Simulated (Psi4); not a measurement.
# C4H6: single-point calculation

C4H6, SMILES C1=CCC1, computed with PBE0/def2-TZVP, RKS (Psi4 1.11).

The geometry comes from this level: PBE0-D4/def2-TZVP.

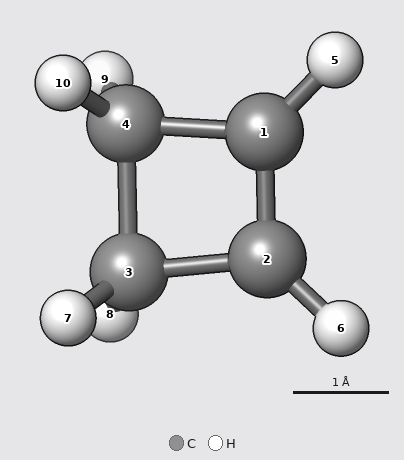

Figure 1. The input geometry (ball-and-stick view, seen at a tilt; atoms are numbered from 1 in the order of the input). Bond lengths as drawn: C–C 1.33 to 1.56 Å and C–H 1.08 to 1.09 Å.

## The input (job.in)
```
memory 1600 mb

molecule {
  C     -0.330000     1.010500    -0.386400
  C     -1.095000     0.121800     0.249600
  C      0.015700    -0.884200     0.415100
  C      0.909300     0.154000    -0.327900
  H     -0.516400     1.994800    -0.800900
  H     -2.137500     0.111500     0.547000
  H     -0.118800    -1.833400    -0.110700
  H      0.317500    -1.095900     1.444600
  H      1.737300     0.553600     0.264000
  H      1.301000    -0.184000    -1.291300
  symmetry c1
}

set {
  basis                   def2-TZVP
  scf_type                df
  scf_initial_accelerator ediis
}

energy("pbe0")
```

Machine: 1 thread of Intel Xeon (Granite Rapids), 16 GiB of memory available, shared host.

Command:
```bash
psi4 job.in job.out -n 1
```

## Output
```
Psi4 1.11 release

   => Loading Basis Set <=

    Name: DEF2-TZVP
    Role: ORBITAL
    Keyword: BASIS

         ---------------------------------------------------------
                                   SCF
                              RKS Reference
                        1 Threads,   1525 MiB Core
         ---------------------------------------------------------

  ==> Geometry <==

    Molecular point group: c1
    Full point group: C1

    Geometry (in Angstrom), charge = 0, multiplicity = 1:

       Center              X                  Y                   Z               Mass
    ------------   -----------------  -----------------  -----------------  -----------------
         C           -0.229858600636     0.929676713677    -0.376370060866    12.000000000000
         C           -0.994858600636     0.040976713677     0.259629939134    12.000000000000
         C            0.115841399364    -0.965023286323     0.425129939134    12.000000000000
         C            1.009441399364     0.073176713677    -0.317870060866    12.000000000000
         H           -0.416258600636     1.913976713677    -0.790870060866     1.007825032230
         H           -2.037358600636     0.030676713677     0.557029939134     1.007825032230
         H           -0.018658600636    -1.914223286323    -0.100670060866     1.007825032230
         H            0.417641399364    -1.176723286323     1.454629939134     1.007825032230
         H            1.837441399364     0.472776713677     0.274029939134     1.007825032230
         H            1.401141399364    -0.264823286323    -1.281270060866     1.007825032230

  Running in c1 symmetry.

  Rotational constants: A =      0.43638  B =      0.41342  C =      0.23076 [cm^-1]
  Rotational constants: A =  13082.22142  B =  12393.89162  C =   6918.11992 [MHz]
  Nuclear repulsion =  113.694935757934644

  Charge       = 0
  Multiplicity = 1
  Electrons    = 30
  Nalpha       = 15
  Nbeta        = 15

  ==> Algorithm <==

  SCF Algorithm Type is DF.
  DIIS enabled.
  MOM disabled.
  Fractional occupation disabled.
  Guess Type is SAD.
  Energy threshold   = 1.00e-06
  Density threshold  = 1.00e-06
  Integral threshold = 1.00e-12

  ==> Primary Basis <==

  Basis Set: DEF2-TZVP
    Blend: DEF2-TZVP
    Number of shells: 68
    Number of basis functions: 160
    Number of Cartesian functions: 180
    Spherical Harmonics?: true
    Max angular momentum: 3

  ==> DFT Potential <==

   => LibXC <=

    Version 7.1.2

   => Composite Functional: PBE0 <=

    PBE0 Hyb-GGA Exchange-Correlation Functional

    Deriv               =              1
    GGA                 =           TRUE
    Meta                =          FALSE

    Exchange Hybrid     =           TRUE
    MP2 Hybrid          =          FALSE

   => Exchange Functionals <=

    0.7500   Perdew, Burke & Ernzerhof

   => Exact (HF) Exchange <=

    0.2500               HF

   => Correlation Functionals <=

    1.0000   Perdew, Burke & Ernzerhof

   => LibXC Density Thresholds  <==

    XC_HYB_GGA_XC_PBEH:  1.00E-15

   => Molecular Quadrature <=

    Radial Scheme          =       TREUTLER
    Pruning Scheme         =           NONE
    Nuclear Scheme         =       TREUTLER

    Blocking Scheme        =         OCTREE
    BS radius alpha        =              1
    Pruning alpha          =              1
    Radial Points          =             75
    Spherical Points       =            302
    Total Points           =         214109
    Total Blocks           =           1612
    Max Points             =            256
    Max Functions          =            158
    Weights Tolerance      =       1.00E-15

   => Loading Basis Set <=

    Name: (DEF2-TZVP AUX)
    Role: JKFIT
    Keyword: DF_BASIS_SCF

  ==> Integral Setup <==

  DFHelper Memory: AOs need 0.084 GiB; user supplied 0.236 GiB.
  SCF_SUBTYPE=INCORE selected. In-core MEM_DF algorithm will be used.
  Using in-core AOs.

  ==> MemDFJK: Density-Fitted J/K Matrices <==

    J tasked:                   Yes
    K tasked:                   Yes
    wK tasked:                   No
    Memory [MiB]:               242
    Algorithm:                 Core
    Schwarz Cutoff:           1E-12
    Mask sparsity (%):       0.1797
    Fitting Condition:        1E-10

   => Auxiliary Basis Set <=

  Basis Set: (DEF2-TZVP AUX)
    Blend: DEF2-UNIVERSAL-JKFIT
    Number of shells: 136
    Number of basis functions: 408
    Number of Cartesian functions: 476
    Spherical Harmonics?: true
    Max angular momentum: 4

  Cached 100.0% of DFT collocation blocks in 0.881 [GiB].

  Minimum eigenvalue in the overlap matrix is 4.7484693251E-05.
  Reciprocal condition number of the overlap matrix is 5.0768206768E-06.
    Using symmetric orthogonalization.

  ==> Pre-Iterations <==

  SCF Guess: Superposition of Atomic Densities via on-the-fly atomic UHF (no occupation information).

   -------------------------
    Irrep   Nso     Nmo
   -------------------------
     A        160     160
   -------------------------
    Total     160     160
   -------------------------

  ==> Iterations <==

                           Total Energy        Delta E     RMS |[F,P]|

   @DF-RKS iter SAD:  -155.44462823422782   -1.55445e+02   0.00000e+00
   @DF-RKS iter   1:  -155.41733866486831    2.72896e-02   5.60223e-03 DIIS/EDIIS
   @DF-RKS iter   2:  -155.10320258380199    3.14136e-01   7.31413e-03 DIIS/EDIIS
   @DF-RKS iter   3:  -155.83398045647195   -7.30778e-01   3.25750e-04 DIIS/EDIIS
   @DF-RKS iter   4:  -155.83511491787922   -1.13446e-03   8.30244e-05 DIIS
   @DF-RKS iter   5:  -155.83519157366723   -7.66558e-05   1.92208e-05 DIIS
   @DF-RKS iter   6:  -155.83519540183414   -3.82817e-06   9.23972e-06 DIIS
   @DF-RKS iter   7:  -155.83519645991132   -1.05808e-06   4.51593e-07 DIIS
   @DF-RKS iter   8:  -155.83519646268493   -2.77362e-09   1.23653e-07 DIIS
  Energy and wave function converged.

  ==> Post-Iterations <==

   Electrons on quadrature grid:
      Ntotal   =   29.9999990639 ; deviation = -9.361e-07

    Orbital Energies [Eh]
    ---------------------

    Doubly Occupied:

       1A    -10.222170     2A    -10.221972     3A    -10.220381
       4A    -10.219458     5A     -0.885898     6A     -0.676872
       7A     -0.663461     8A     -0.528848     9A     -0.515262
      10A     -0.474031    11A     -0.396430    12A     -0.370809
      13A     -0.340412    14A     -0.329344    15A     -0.263003

    Virtual:

      16A      0.018211    17A      0.062379    18A      0.083668
      19A      0.092167    20A      0.097552    21A      0.118016
      22A      0.133483    23A      0.161346    24A      0.171679
      25A      0.206095    26A      0.210931    27A      0.245365
      28A      0.251072    29A      0.253907    30A      0.267471
      31A      0.310721    32A      0.343321    33A      0.370391
      34A      0.380169    35A      0.396142    36A      0.396982
      37A      0.421062    38A      0.424983    39A      0.433678
      40A      0.434405    41A      0.455431    42A      0.470952
      43A      0.506656    44A      0.517561    45A      0.557057
      46A      0.569376    47A      0.615320    48A      0.693920
      49A      0.722727    50A      0.741860    51A      0.862694
      52A      0.889841    53A      0.911555    54A      0.947683
      55A      0.957099    56A      0.994016    57A      0.996952
      58A      1.020301    59A      1.059893    60A      1.074605
      61A      1.105520    62A      1.163020    63A      1.169293
      64A      1.177404    65A      1.205297    66A      1.238160
      67A      1.333646    68A      1.388120    69A      1.433148
      70A      1.471503    71A      1.499740    72A      1.539848
      73A      1.550349    74A      1.631860    75A      1.651442
      76A      1.655877    77A      1.663999    78A      1.738122
      79A      1.767666    80A      1.788633    81A      1.822616
      82A      1.838121    83A      1.932033    84A      2.026414
      85A      2.044198    86A      2.059430    87A      2.075780
      88A      2.110554    89A      2.155231    90A      2.193196
      91A      2.249083    92A      2.249392    93A      2.255429
      94A      2.459879    95A      2.462029    96A      2.463179
      97A      2.514121    98A      2.533132    99A      2.557614
     100A      2.598836   101A      2.623923   102A      2.624392
     103A      2.634536   104A      2.660843   105A      2.705236
     106A      2.732792   107A      2.775539   108A      2.839553
     109A      2.861031   110A      2.898941   111A      2.918833
     112A      2.950411   113A      2.963247   114A      3.007747
     115A      3.029136   116A      3.043999   117A      3.111355
     118A      3.133073   119A      3.165737   120A      3.184831
     121A      3.236992   122A      3.239992   123A      3.245517
     124A      3.316438   125A      3.331068   126A      3.358853
     127A      3.463325   128A      3.488668   129A      3.524649
     130A      3.567063   131A      3.568364   132A      3.667551
     133A      3.685785   134A      3.692563   135A      3.740904
     136A      3.924309   137A      3.942237   138A      3.944883
     139A      4.041142   140A      4.082432   141A      4.084429
     142A      4.206318   143A      4.275209   144A      4.282888
     145A      4.323739   146A      4.379145   147A      4.413877
     148A      4.504141   149A      4.557381   150A      4.572171
     151A      4.580522   152A      4.753201   153A      4.776247
     154A      4.940934   155A      5.132711   156A      5.389299
     157A     22.116044   158A     22.494288   159A     22.565856
     160A     22.837987

    Final Occupation by Irrep:
              A
    DOCC [    15 ]
    NA   [    15 ]
    NB   [    15 ]

  @DF-RKS Final Energy:  -155.83519646268493

   => Energetics <=

    Nuclear Repulsion Energy =            113.6949357579346440
    One-Electron Energy =                -433.5124070342408800
    Two-Electron Energy =                 182.0219826668895564
    DFT Exchange-Correlation Energy =     -18.0397078532682329
    Empirical Dispersion Energy =           0.0000000000000000
    VV10 Nonlocal Energy =                  0.0000000000000000
    Total Energy =                       -155.8351964626849337

Computation Completed

Properties will be evaluated at   0.000000,   0.000000,   0.000000 [a0]

Properties computed using the SCF density matrix

 Multipole Moments:

 ------------------------------------------------------------------------------------
     Multipole            Electronic (a.u.)      Nuclear  (a.u.)        Total (a.u.)
 ------------------------------------------------------------------------------------

 L = 1.  Multiply by 2.5417464519 to convert [e a0] to [Debye]
 Dipole X            :         -1.0625929            1.1099155            0.0473226
 Dipole Y            :          0.8420948           -0.8796648           -0.0375701
 Dipole Z            :         -0.1012675            0.1058212            0.0045537
 Magnitude           :                                                    0.0605943

 ------------------------------------------------------------------------------------

	total time  =          9 seconds =       0.15 minutes

    Psi4 run time: 0:00:09.05
```

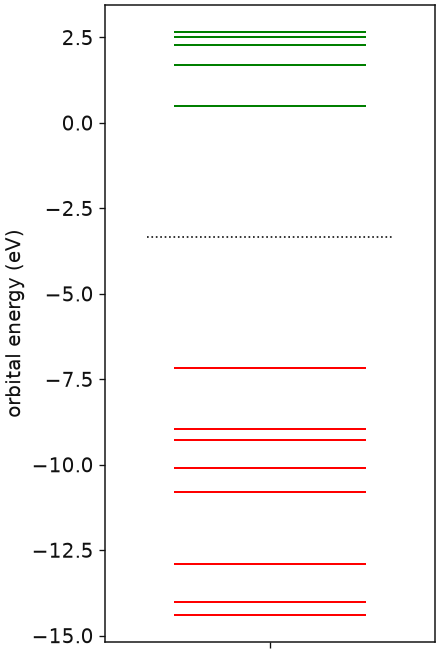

Figure 2. Orbital energies near the frontier; the dotted line parts filled from empty levels, and levels within 0.02 eV of each other stand side by side. Highest filled −7.16 eV, lowest empty 0.50 eV, 7.66 eV apart.

## Results in brief

| quantity | value |
| --- | --- |
| outcome | converged |
| total energy | −155.835196 hartree |
| basis functions | 160 |
| HOMO | −7.16 eV |
| LUMO | 0.50 eV |
| dipole moment | 0.15 D |
| wall time | 10 s |
| peak memory | 1.2 GiB |
